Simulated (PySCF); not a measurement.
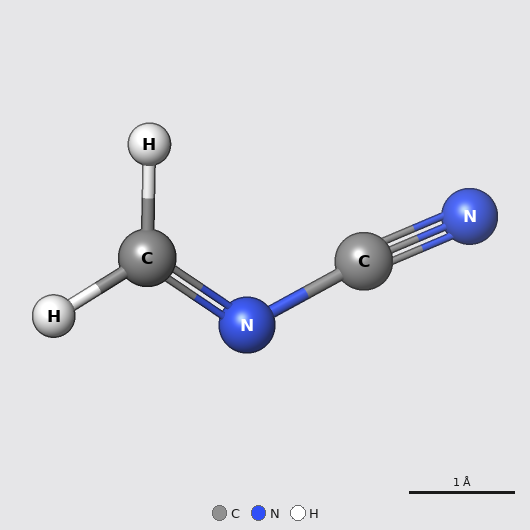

The picture shows a molecular structure as a ball-and-stick model. Double and triple bonds are drawn as two and three sticks.

Computed geometry: PBE0-D3(BJ)/def2-SVP optimisation. No frequency run is at hand to confirm it as a minimum.

Which formula does it have?

Answer. C2H2N2, 6 atoms: 2 carbon, 2 hydrogen and 2 nitrogen.

What is its SMILES?

Answer. C=NC#N

How many sets of symmetry-equivalent atoms are there?

Answer. 6: 1 C, 1 N, 1 C, 1 N, 1 H, 1 H.

The parts below concern this one geometry. Atoms keep their numbers from picture to picture.

## Core levels

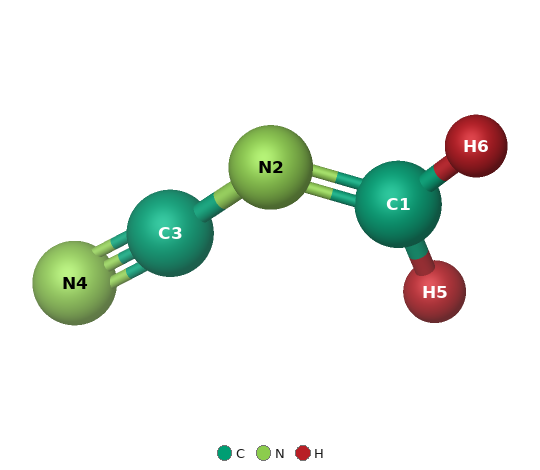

No frequency run is at hand to confirm it as a minimum. Level of theory: delta-SCF UKS SCAN, pcX-2 on the ionised atom, pcseg-1 elsewhere, spin-free X2C (PySCF 2.14.0).

Give the core-electron binding energies (to vacuum) of C1 1s, N2 1s, C3 1s, N4 1s.

```csv
atom,level,binding energy (eV)
C1,1s,293.4
N2,1s,407.3
C3,1s,293.2
N4,1s,405.2
```

## Levels of theory compared

No frequency run is at hand to confirm it as a minimum. Program: PySCF 2.14.0.

Tabulate dipole (D), HOMO energy (eV) at these levels: B3LYP/pcJ-1; CAM-B3LYP/def2-SVPD; PBE/pcSseg-2; PBE0/pcSseg-1.

```json
{"level": "B3LYP/pcJ-1", "dipole (D)": "4.54", "HOMO energy (eV)": "−8.27"}
{"level": "CAM-B3LYP/def2-SVPD", "dipole (D)": "4.67", "HOMO energy (eV)": "−9.94"}
{"level": "PBE/pcSseg-2", "dipole (D)": "4.37", "HOMO energy (eV)": "−7.17"}
{"level": "PBE0/pcSseg-1", "dipole (D)": "4.59", "HOMO energy (eV)": "−8.52"}
```

## Excitation

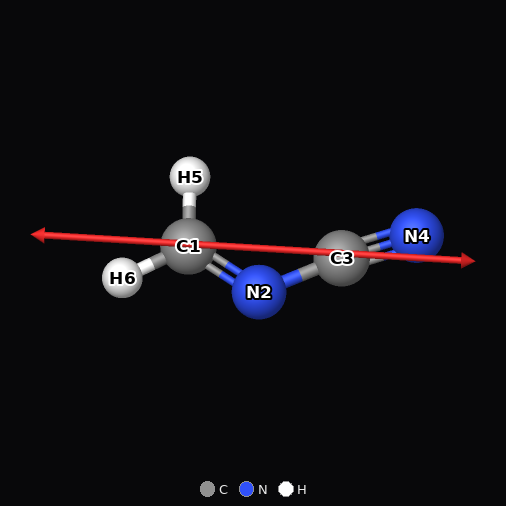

The double arrow shows the direction of the transition dipole to excited singlet state 2 (its length means nothing). No frequency run is at hand to confirm it as a minimum. Level of theory: TDDFT CAM-B3LYP/def2-SVPD, vertical, gas phase, core orbitals frozen in the response (PySCF 2.14.0).

How is the transition polarised?

Answer. In the molecular plane, close to the long direction C1···N4.

Where does the transition lie, and how strong is it?

Answer. 6.19 eV (200 nm), oscillator strength 0.17, mainly HOMO−1 → LUMO (weight 0.85); transition dipole 2.71 D.

Time and hardware: 6 timed runs behind this (inputs of 6 atoms) took 4.3 to 17 s of wall time each (median 10 s), on one thread of Arm Neoverse V1. Among them: PBE0/pcSseg-1 NMR shielding, 4.3 s; B3LYP/pcJ-1 indirect spin-spin coupling, 6.2 s; PBE0-D3(BJ)/def2-SVP geometry optimisation, 9.2 s; PBE/pcSseg-2 NMR shielding, 11 s; TDDFT CAM-B3LYP/def2-SVPD, 17 s. The times give a sense of scale, and aren't a controlled comparison. The hosts were shared with other jobs.
